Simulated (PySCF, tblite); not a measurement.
# SiBrF3: bond homolysis, part 2 of 3

tblite 0.8.0 and PySCF 2.14.0. Atoms count from 0.

## Step 10: Harmonic vibrations (SiF₃ radical): PBE0-D3(BJ)/def2-SVP

The job: settings as JSON, then the geometry in Å.

```
{"job": {"xc": "PBE0", "basis": "def2-SVP", "d3": "d3bj", "grid": 2, "kind": "hessian"}, "charge": 0, "multiplicity": 2}
F     -0.870360     1.377974    -0.012369
Si    -0.071301    -0.017104     0.004070
F     -0.538133    -0.832492     1.308711
F     -0.526275    -0.858284    -1.288401
```

Output:

```text
coarse grid: 4888 points
cycle   1  E = -588.1955731100  dE =  3.540e-01  |g| = 6.217e-01  |ddm| = 1.603e+00
cycle   2  E = -588.0250007427  dE =  1.706e-01  |g| = 9.623e-01  |ddm| = 1.105e+00
cycle   3  E = -588.3368748437  dE = -3.119e-01  |g| = 1.547e-02  |ddm| = 6.346e-01
cycle   4  E = -588.3370553157  dE = -1.805e-04  |g| = 4.904e-03  |ddm| = 3.444e-02
cycle   5  E = -588.3370682976  dE = -1.298e-05  |g| = 8.674e-04  |ddm| = 8.786e-03
cycle   6  E = -588.3370688928  dE = -5.951e-07  |g| = 2.897e-04  |ddm| = 1.808e-03
final grid: 46744 points
cycle   7  E = -588.4077347488  dE = -8.108e-06  |g| = 4.686e-04  |ddm| = 4.211e-03
cycle   8  E = -588.4077347397  dE =  9.133e-09  |g| = 5.651e-04  |ddm| = 6.436e-04
cycle   9  E = -588.4077348427  dE = -1.030e-07  |g| = 8.285e-05  |ddm| = 3.777e-04
cycle  10  E = -588.4077348455  dE = -2.755e-09  |g| = 1.897e-05  |ddm| = 8.396e-05
cycle  11  E = -588.4077348457  dE = -1.933e-10  |g| = 1.206e-05  |ddm| = 2.696e-05
cycle  12  E = -588.4077348457  dE = -5.446e-11  |g| = 3.667e-06  |ddm| = 9.951e-06
converged SCF energy = -588.4077348457

mode    cm-1
  1     275.5
  2     275.7
  3     392.0
  4     828.9
  5     969.8
  6     969.9
ZPE 22.202  H(298)-E 35.724  G(298)-E -48.914 kJ/mol  S 283.88 J/(mol K)
```

Run time: 52 s. Hardware: 1 thread of Arm Neoverse N1, shared host; peak memory 0.92 GiB.

Zero-point energy 22.20 kJ/mol (xTB gave 19.99).

## Step 11: Single point (SiF₃ radical): M06-2X/def2-TZVP

Geometry: PBE0-D3(BJ)/def2-SVP.

The job: settings as JSON, then the geometry in Å.

```
{"job": {"kind": "sp", "xc": "M06-2X", "basis": "def2-TZVP", "grid": 3}, "charge": 0, "multiplicity": 2}
F     -0.870360     1.377974    -0.012369
Si    -0.071301    -0.017104     0.004070
F     -0.538133    -0.832492     1.308711
F     -0.526275    -0.858284    -1.288401
```

Output:

```text
coarse grid: 22312 points
cycle   1  E = -589.0986143538  dE =  2.576e-01  |g| = 5.298e-01  |ddm| = 1.449e+00
cycle   2  E = -589.0701589575  dE =  2.846e-02  |g| = 6.744e-01  |ddm| = 6.959e-01
cycle   3  E = -589.1989874369  dE = -1.288e-01  |g| = 2.680e-02  |ddm| = 2.841e-01
cycle   4  E = -589.1995020010  dE = -5.146e-04  |g| = 9.015e-03  |ddm| = 6.338e-02
cycle   5  E = -589.1995730380  dE = -7.104e-05  |g| = 2.070e-03  |ddm| = 2.884e-02
cycle   6  E = -589.1995776026  dE = -4.565e-06  |g| = 4.675e-04  |ddm| = 7.231e-03
final grid: 61968 points
cycle   7  E = -589.1991636650  dE = -7.494e-06  |g| = 2.286e-03  |ddm| = 5.302e-03
cycle   8  E = -589.1991633601  dE =  3.049e-07  |g| = 2.504e-03  |ddm| = 1.669e-03
cycle   9  E = -589.1991649933  dE = -1.633e-06  |g| = 1.833e-04  |ddm| = 9.519e-04
cycle  10  E = -589.1991650067  dE = -1.332e-08  |g| = 4.767e-05  |ddm| = 1.203e-04
cycle  11  E = -589.1991650090  dE = -2.299e-09  |g| = 1.966e-05  |ddm| = 6.929e-05
converged SCF energy = -589.1991650090
```

Wall time 16 s (1 thread of Arm Neoverse N1, shared host).

## Step 12: Relaxing the molecule with GFN2-xTB

This step treats SiBrF2 radical, labelled `F[Si](F)Br` (the label fixes atoms and charge, not where charge and spin sit).

The job: settings as JSON, then the geometry in Å.

```
{"job": {"kind": "relax", "xc": "GFN2-xTB", "basis": "xTB"}, "charge": 0, "multiplicity": 2}
Si    -0.072700    -0.020900    -0.008500
F     -0.489400    -0.771900     1.315700
F     -0.543500    -0.910600    -1.236100
Br     2.041100     0.360600    -0.114000
```

Output:

```text
step      E/eV     max force
  0    -418.21495    1.322
  1    -418.24687    0.844
  2    -418.27240    0.444
  3    -418.28059    0.439
  4    -418.29221    0.346
  5    -418.29898    0.274
  6    -418.30220    0.155
  7    -418.30276    0.042
  8    -418.30281    0.025
  9    -418.30284    0.022
 10    -418.30290    0.031
 11    -418.30297    0.034
 12    -418.30302    0.020
 13    -418.30303    0.008
```

Relaxation path:

```csv
step,energy from step 0 (eV),largest force (eV/Å)
0,0.0000,1.3223
1,-0.0319,0.8440
2,-0.0575,0.4443
3,-0.0656,0.4390
4,-0.0773,0.3458
5,-0.0840,0.2740
6,-0.0873,0.1555
7,-0.0878,0.0421
8,-0.0879,0.0247
9,-0.0879,0.0225
10,-0.0880,0.0308
11,-0.0880,0.0344
12,-0.0881,0.0201
13,-0.0881,0.0083
```

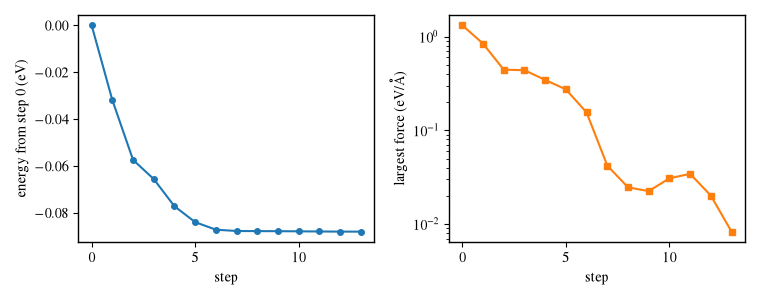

Energy and force, step by step.

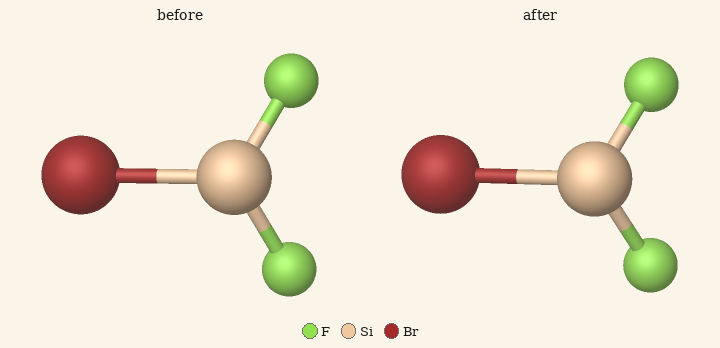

The geometry before (left) and after (right).

Close pairs (by a distance rule), those that changed most:

```csv
bond,before (Å),after (Å),change (Å)
Si0–Br3,2.151,2.196,+0.045
Si0–F1,1.578,1.598,+0.019
Si0–F2,1.588,1.597,+0.010
```

The final coordinates are the input of the step that follows.

## Step 13: Harmonic vibrations with GFN2-xTB

The job: settings as JSON, then the geometry in Å.

```
{"job": {"kind": "ir", "xc": "GFN2-xTB", "basis": "xTB"}, "charge": 0, "multiplicity": 2}
Si    -0.119064     0.073430    -0.021881
F     -0.468302    -0.810207     1.262493
F     -0.536483    -0.945161    -1.179506
Br     2.059284     0.339168    -0.103948
```

Output:

```text
mode    cm-1     km/mol
  1     135.9      8.07
  2     178.9     35.40
  3     270.6     50.60
  4     429.6     17.13
  5     836.9    214.77
  6     859.2    233.47
ZPE 16.216  H(298)-E 31.734  G(298)-E -64.382 kJ/mol  S 322.38 J/(mol K)
```

The strongest bands and the atoms that carry them (share of the mass-weighted mode):

```csv
cm⁻¹,km/mol,atoms
136,8.1,"F1 37 %, F2 36 %, Si0 17 %"
179,35.4,"F2 35 %, F1 34 %, Br3 25 %"
271,50.6,"Si0 33 %, F1 33 %, F2 33 %"
430,17.1,"Si0 70 %, Br3 23 %"
837,214.8,"Si0 39 %, F1 31 %, F2 30 %"
859,233.5,"Si0 45 %, F2 28 %, F1 27 %"
```

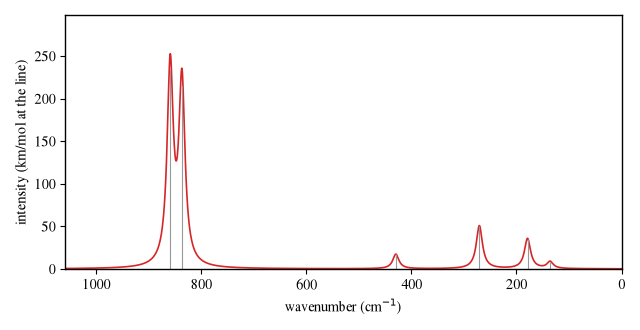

The infrared spectrum from these modes, unscaled. Lines are broadened to a width of 14 cm⁻¹ (Lorentzian).

## Step 14: Optimising the geometry at PBE0-D3(BJ)/def2-SVP

This step treats SiBrF₂ radical, labelled `F[Si](F)Br` (the label fixes atoms and charge, not where charge and spin sit).

The job: settings as JSON, then the geometry in Å.

```
{"job": {"xc": "PBE0", "basis": "def2-SVP", "d3": "d3bj", "grid": 1, "kind": "geom"}, "charge": 0, "multiplicity": 2}
Si    -0.119064     0.073430    -0.021881
F     -0.468302    -0.810207     1.262493
F     -0.536483    -0.945161    -1.179506
Br     2.059284     0.339168    -0.103948
```

Output:

```text
step   0  E = -3062.27740412  max force = 0.016803
step   1  E = -3062.27926907  max force = 0.006420
step   2  E = -3062.27980531  max force = 0.002430
step   3  E = -3062.27991429  max force = 0.000686
step   4  E = -3062.27995233  max force = 0.000349
step   5  E = -3062.27996902  max force = 0.000133
step   6  E = -3062.27997858  max force = 0.000119
optimisation converged
```

It took 42 s on 1 thread of Arm Neoverse N1, shared host.

Along the way:

```csv
step,energy from step 0 (eV),largest force component (eV/Å)
0,0.0000,0.8640
1,-0.0507,0.3301
2,-0.0653,0.1250
3,-0.0683,0.0353
4,-0.0693,0.0179
5,-0.0698,0.0068
6,-0.0701,0.0061
```

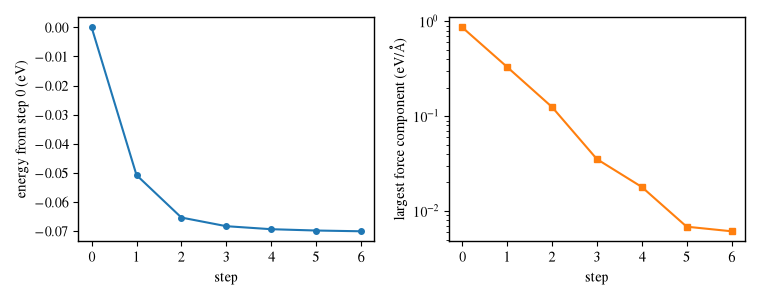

Energy and largest force along the relaxation.

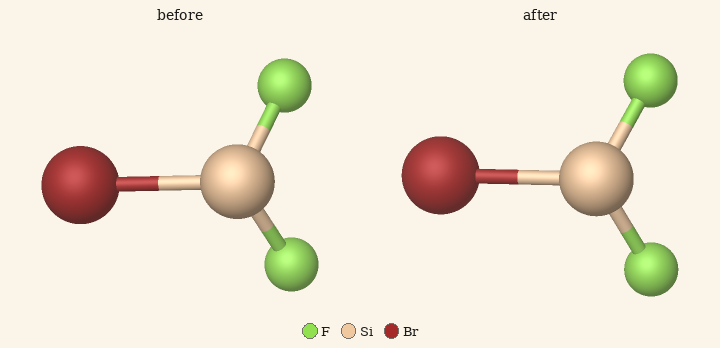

The geometry before (left) and after (right).

Distances of close pairs at the start and the end, largest changes first:

```csv
bond,before (Å),after (Å),change (Å)
Si0–Br3,2.196,2.213,+0.017
Si0–F2,1.597,1.613,+0.016
Si0–F1,1.598,1.613,+0.016
```

The end geometry stands in the next job.

```csv
at the end point,value
point group (found at 0.08 Å tolerance),Cs
"rotational constants (GHz, main isotopes)","7.129, 2.014, 1.648"
dipole moment (D),1.21
⟨S²⟩,0.752
```

## Step 15: Harmonic vibrations (SiBrF2 radical): PBE0-D3(BJ)/def2-SVP

The job: settings as JSON, then the geometry in Å.

```
{"job": {"xc": "PBE0", "basis": "def2-SVP", "d3": "d3bj", "grid": 2, "kind": "hessian"}, "charge": 0, "multiplicity": 2}
Si    -0.076435     0.050705    -0.028210
F     -0.565040    -0.735533     1.293032
F     -0.552690    -0.840981    -1.285747
Br     2.132125     0.185538    -0.020438
```

Output:

```text
coarse grid: 24344 points
cycle   1  E = -3062.1701090317  dE = -6.953e-01  |g| = 5.338e-01  |ddm| = 1.653e+00
cycle   2  E = -3062.0093575419  dE =  1.608e-01  |g| = 8.821e-01  |ddm| = 1.054e+00
cycle   3  E = -3062.2792844408  dE = -2.699e-01  |g| = 3.038e-02  |ddm| = 6.244e-01
cycle   4  E = -3062.2796832552  dE = -3.988e-04  |g| = 2.155e-02  |ddm| = 7.390e-02
cycle   5  E = -3062.2799668381  dE = -2.836e-04  |g| = 5.004e-03  |ddm| = 3.372e-02
cycle   6  E = -3062.2799776466  dE = -1.081e-05  |g| = 7.316e-04  |ddm| = 7.281e-03
cycle   7  E = -3062.2799785220  dE = -8.753e-07  |g| = 1.885e-04  |ddm| = 2.738e-03
final grid: 48208 points
cycle   8  E = -3062.2798366383  dE = -5.307e-08  |g| = 1.691e-04  |ddm| = 5.652e-04
cycle   9  E = -3062.2798366368  dE =  1.518e-09  |g| = 2.261e-04  |ddm| = 3.491e-04
cycle  10  E = -3062.2798366558  dE = -1.900e-08  |g| = 2.492e-05  |ddm| = 1.666e-04
cycle  11  E = -3062.2798366563  dE = -5.789e-10  |g| = 1.179e-05  |ddm| = 4.831e-05
cycle  12  E = -3062.2798366565  dE = -1.819e-10  |g| = 6.329e-06  |ddm| = 3.839e-05
cycle  13  E = -3062.2798366565  dE = -2.501e-11  |g| = 1.443e-06  |ddm| = 9.671e-06
converged SCF energy = -3062.2798366565

mode    cm-1
  1     179.3
  2     218.4
  3     329.4
  4     457.5
  5     873.5
  6     951.9
ZPE 18.004  H(298)-E 32.836  G(298)-E -61.789 kJ/mol  S 317.37 J/(mol K)
```

Run time: 1.9 min. Hardware: 1 thread of Arm Neoverse N1, shared host; peak memory 1 GiB.

Zero-point energy 18.00 kJ/mol (xTB gave 16.22).

## Step 16: Single point (SiBrF2 radical): M06-2X/def2-TZVP

Geometry: PBE0-D3(BJ)/def2-SVP.

The job: settings as JSON, then the geometry in Å.

```
{"job": {"kind": "sp", "xc": "M06-2X", "basis": "def2-TZVP", "grid": 3}, "charge": 0, "multiplicity": 2}
Si    -0.076435     0.050705    -0.028210
F     -0.565040    -0.735533     1.293032
F     -0.552690    -0.840981    -1.285747
Br     2.132125     0.185538    -0.020438
```

Output:

```text
coarse grid: 24344 points
cycle   1  E = -3063.4333274881  dE = -7.500e-01  |g| = 4.797e-01  |ddm| = 1.547e+00
cycle   2  E = -3063.4074941238  dE =  2.583e-02  |g| = 6.147e-01  |ddm| = 6.856e-01
cycle   3  E = -3063.5194281926  dE = -1.119e-01  |g| = 3.732e-02  |ddm| = 2.832e-01
cycle   4  E = -3063.5201385214  dE = -7.103e-04  |g| = 1.298e-02  |ddm| = 6.068e-02
cycle   5  E = -3063.5203008523  dE = -1.623e-04  |g| = 5.233e-03  |ddm| = 3.721e-02
cycle   6  E = -3063.5203235761  dE = -2.272e-05  |g| = 2.239e-03  |ddm| = 1.073e-02
cycle   7  E = -3063.5203287794  dE = -5.203e-06  |g| = 5.756e-04  |ddm| = 6.169e-03
final grid: 68128 points
cycle   8  E = -3063.5203100750  dE = -4.590e-06  |g| = 2.050e-03  |ddm| = 5.397e-03
cycle   9  E = -3063.5203098147  dE =  2.603e-07  |g| = 2.334e-03  |ddm| = 1.702e-03
cycle  10  E = -3063.5203112520  dE = -1.437e-06  |g| = 1.564e-04  |ddm| = 9.040e-04
cycle  11  E = -3063.5203112697  dE = -1.772e-08  |g| = 6.709e-05  |ddm| = 1.907e-04
cycle  12  E = -3063.5203112749  dE = -5.233e-09  |g| = 2.535e-05  |ddm| = 1.345e-04
converged SCF energy = -3063.5203112749
```

Wall time 25 s (1 thread of Arm Neoverse N1, shared host); peak memory 0.59 GiB.

## Step 17: Bond homolysis: M06-2X/def2-TZVP

This step combines the energies above: geometries from PBE0-D3(BJ)/def2-SVP, zero-point and thermal terms from PBE0-D3(BJ)/def2-SVP.

The job: settings as JSON, then the geometry in Å.

```
{"job": {"kind": "bd", "cap": 8, "geom": {"xc": "PBE0", "basis": "def2-SVP", "d3": "d3bj", "grid": 1}, "hess": 1, "level": {"xc": "M06-2X", "basis": "def2-TZVP", "grid": 3}}, "charge": 0, "multiplicity": 1}
F     -0.896791     1.358162    -0.039165
Si    -0.088986    -0.014793    -0.003208
F     -0.478666    -0.780538     1.338757
F     -0.560962    -0.902968    -1.239298
Br     2.043581     0.345984    -0.093385
```

Output (the driver's rows laid out field by field):

```text
homolysis bond by bond, M06-2X/def2-TZVP // PBE0-D3(BJ)/def2-SVP

row 1
  atoms                   1 4
  elements                Si Br
  length                  2.1647
  fragments               formula F3Si, charge 0, multiplicity 2, smiles F[Si](F)F, kept yes, pieces 1, point_group C3v, largest_spin Si 0.824; formula Br, charge 0, multiplicity 2, smiles [Br], kept yes, pieces 1
  electronic              417.06
  zero_kelvin             411.12
  enthalpy                413.73
  free_energy             371.49

row 2
  atoms                   0 1
  elements                F Si
  length                  1.5934
  fragments               formula F, charge 0, multiplicity 2, smiles [F], kept yes, pieces 1; formula BrF2Si, charge 0, multiplicity 2, smiles F[Si](F)Br, kept yes, pieces 1, point_group Cs, largest_spin Si 0.772
  electronic              667.64
  zero_kelvin             657.51
  enthalpy                661.43
  free_energy             614.49
```

It took 7.4 min on 1 thread of Arm Neoverse N1, shared host; peak memory 0.59 GiB.

Some single points behind these values are not shown above.

Dissociation energies (kJ/mol, gas phase, 298 K for the thermal columns):

```csv
bond,fragments,electronic,enthalpy,free energy
Si1–Br4,F[Si](F)F + [Br],417.1,413.7,371.5
F0–Si1,[F] + F[Si](F)Br,667.6,661.4,614.5
```

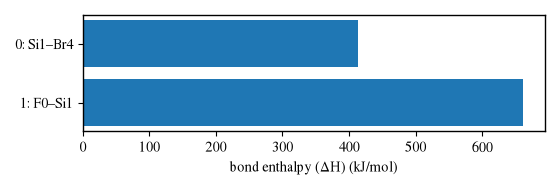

Dissociation energies, as enthalpies.

## Step 18: Single point (SiBrF₃): CAM-B3LYP-D3(BJ)/def2-SVP

Geometry: PBE0-D3(BJ)/def2-SVP.

The job: settings as JSON, then the geometry in Å.

```
{"job": {"kind": "sp", "xc": "CAM-B3LYP", "basis": "def2-SVP", "d3": "d3bj", "grid": 2}, "charge": 0, "multiplicity": 1}
F     -0.896791     1.358162    -0.039165
Si    -0.088986    -0.014793    -0.003208
F     -0.478666    -0.780538     1.338757
F     -0.560962    -0.902968    -1.239298
Br     2.043581     0.345984    -0.093385
```

Output:

```text
coarse grid: 29648 points
cycle   1  E = -3162.6897309046  dE = -5.237e-01  |g| = 9.043e-01  |ddm| = 2.483e+00
cycle   2  E = -3162.6327240913  dE =  5.701e-02  |g| = 1.131e+00  |ddm| = 1.450e+00
cycle   3  E = -3162.8368498537  dE = -2.041e-01  |g| = 4.097e-02  |ddm| = 7.491e-01
cycle   4  E = -3162.8371611003  dE = -3.112e-04  |g| = 1.208e-02  |ddm| = 5.421e-02
cycle   5  E = -3162.8371997443  dE = -3.864e-05  |g| = 4.435e-03  |ddm| = 1.830e-02
cycle   6  E = -3162.8372031906  dE = -3.446e-06  |g| = 6.389e-04  |ddm| = 4.241e-03
final grid: 59816 points
cycle   7  E = -3162.8370230769  dE = -6.377e-08  |g| = 4.741e-04  |ddm| = 9.562e-04
cycle   8  E = -3162.8370230816  dE = -4.656e-09  |g| = 4.069e-04  |ddm| = 5.053e-04
cycle   9  E = -3162.8370230992  dE = -1.757e-08  |g| = 5.302e-05  |ddm| = 2.488e-04
cycle  10  E = -3162.8370230996  dE = -4.516e-10  |g| = 7.083e-06  |ddm| = 3.721e-05
converged SCF energy = -3162.8370230996
```

Run time: 5.6 s. Hardware: 1 thread of Arm Neoverse N1, shared host; peak memory 0.59 GiB.

## Step 19: Single point (SiF₃ radical): CAM-B3LYP-D3(BJ)/def2-SVP

Geometry: PBE0-D3(BJ)/def2-SVP.

The job: settings as JSON, then the geometry in Å.

```
{"job": {"kind": "sp", "xc": "CAM-B3LYP", "basis": "def2-SVP", "d3": "d3bj", "grid": 2}, "charge": 0, "multiplicity": 2}
F     -0.870360     1.377974    -0.012369
Si    -0.071301    -0.017104     0.004070
F     -0.538133    -0.832492     1.308711
F     -0.526275    -0.858284    -1.288401
```

Output:

```text
coarse grid: 4888 points
cycle   1  E = -588.5342082046  dE =  3.094e-01  |g| = 6.369e-01  |ddm| = 1.581e+00
cycle   2  E = -588.4625904355  dE =  7.162e-02  |g| = 8.342e-01  |ddm| = 1.005e+00
cycle   3  E = -588.6844698954  dE = -2.219e-01  |g| = 2.212e-02  |ddm| = 5.124e-01
cycle   4  E = -588.6849290414  dE = -4.591e-04  |g| = 7.150e-03  |ddm| = 5.013e-02
cycle   5  E = -588.6849944139  dE = -6.537e-05  |g| = 1.666e-03  |ddm| = 2.173e-02
cycle   6  E = -588.6849984941  dE = -4.080e-06  |g| = 3.979e-04  |ddm| = 5.640e-03
final grid: 46744 points
cycle   7  E = -588.7528745456  dE = -5.910e-06  |g| = 1.180e-03  |ddm| = 3.305e-03
cycle   8  E = -588.7528744183  dE =  1.273e-07  |g| = 1.358e-03  |ddm| = 1.345e-03
cycle   9  E = -588.7528749812  dE = -5.629e-07  |g| = 7.194e-05  |ddm| = 7.690e-04
cycle  10  E = -588.7528749838  dE = -2.565e-09  |g| = 3.278e-05  |ddm| = 8.183e-05
converged SCF energy = -588.7528749838
```

It took 3 s on 1 thread of Arm Neoverse N1, shared host; peak memory 0.59 GiB.

[end of part 2 of 3]
